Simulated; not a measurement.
**AlBH₄OSe (SMILES B[O][AlH][SeH]): density, localisation and related maps**

| atom | x (Å) | y (Å) | z (Å) |
| --- | --- | --- | --- |
| Al | -0.4131 | 3.0917 | 0.3384 |
| B | -1.4405 | 0.2313 | 0.1613 |
| O | -0.9881 | 1.4892 | 0.2401 |
| Se | -1.1623 | 4.6381 | -1.2123 |
| H | -0.8400 | -0.5802 | -0.5125 |
| H | -2.4477 | -0.0818 | 0.7620 |
| H | -2.0083 | 3.6329 | -1.8867 |
| H | 0.6023 | 3.4814 | 1.4673 |

Geometry: B3LYP-D3(BJ)/def2-SVP.

Method: unnamed code, isolated molecule in a Gaussian basis; Kohn-Sham density functional theory, functional PBE0.

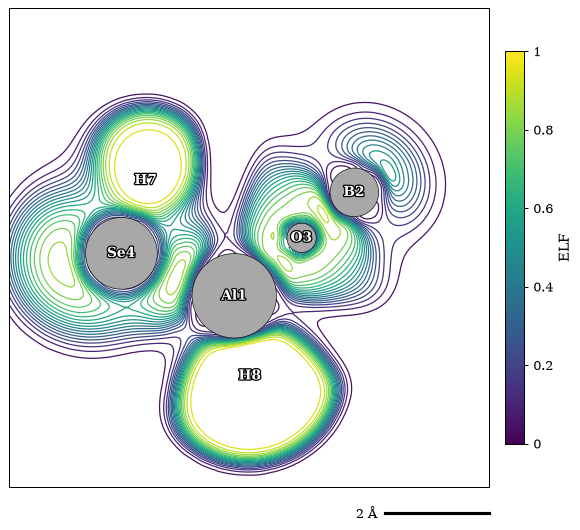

Figure 1. Electron localisation function on the plane of atoms Al1, Se4 and H7. Grey discs cover the atomic cores.

> What do the fields say about this system?

- Atoms in the plane: Al, B, O, Se and H.
- B–O (1.34 Å): the ELF peaks at about 0.90 between the atoms, as expected for a shared but strongly polarised pair.
- Al–O (1.71 Å): the ELF peaks at about 0.85 in the valence shell of O, 0.6 Å from its nucleus, and is about 0.40 at the midpoint.
- Al–Se (2.31 Å): the ELF peaks at about 0.90 in the valence shell of Se, 1.2 Å from its nucleus, and is about 0.90 at the midpoint.
- Se–H (1.48 Å): the ELF climbs to about 1 towards the hydrogen, as it does in any bond to H.
- Al–H (1.57 Å): the ELF climbs to about 1 towards the hydrogen.
- The ELF also peaks beside Se4, away from the bonds: lone-pair regions.

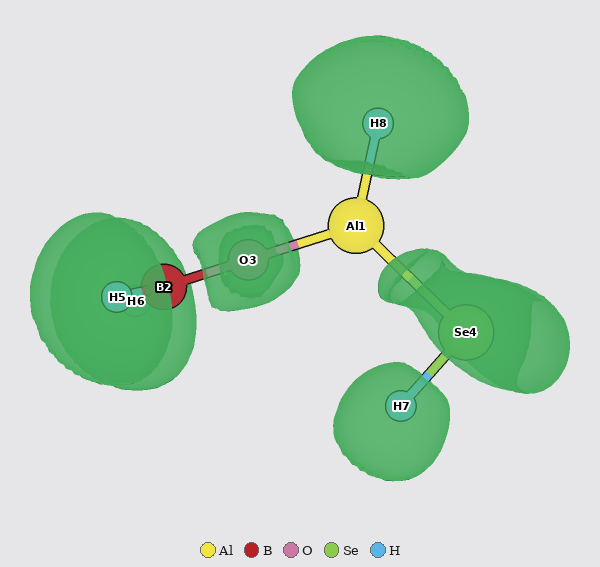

Figure 2. Isosurface of the electron localisation function at 0.8 (green), seen across its widest extent. Only the valence region is drawn (cores and ρ < 0.01 e/Å³ removed).

> What do the ELF domains correspond to?

The ELF exceeds this value in four regions around hydrogen nuclei, one region on O in which the atom's valence shell and bonds are merged and one region on Se in which the atom's valence shell and bonds are merged.

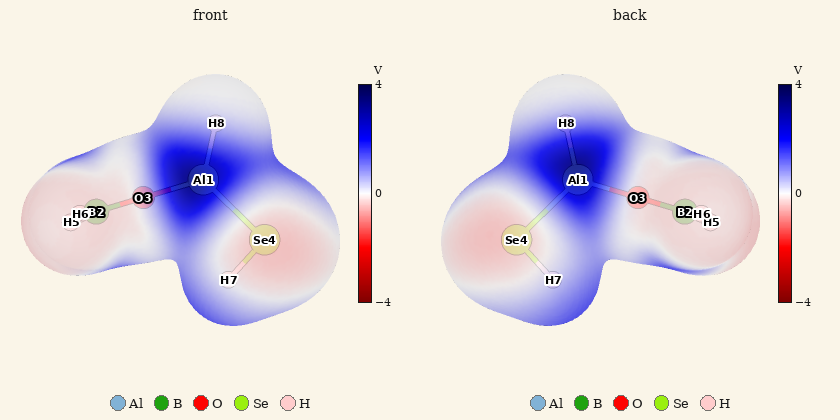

Figure 3. The electrostatic potential painted on the density surface at 0.002 e/bohr³, seen across its widest extent and from behind; red is negative and blue positive.

> Which sites attract a positive test charge, and which a negative one?

A positive charge is drawn to the negative regions and a negative charge to the positive ones. The most negative region (about −0.4 V) lies over Se4, the most positive (about +3.2 V) over Al1.

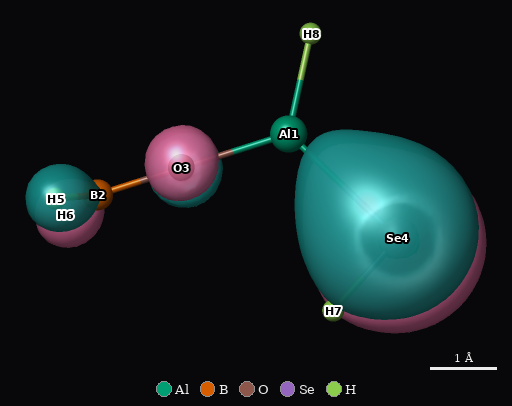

Figure 4. One frontier orbital at ±0.1 Å⁻³ᐟ² (teal and pink are the two phases), seen across its widest extent.

> Which orbital is it: HOMO or LUMO?

The HOMO, at −7.51 eV. It lies mainly on Se4 (75 %); largely a lone pair of Se4.

Cost: the run behind this (8 atoms in its input) took 9.6 s of wall time on 2 threads of Arm Neoverse V1. Launch command: `dft run input.yaml --threads 2 --pin off --max-ram 4350MiB --events-out events.jsonl --progress --plain --runs-dir runs`. The host was shared, and the program was a development build.
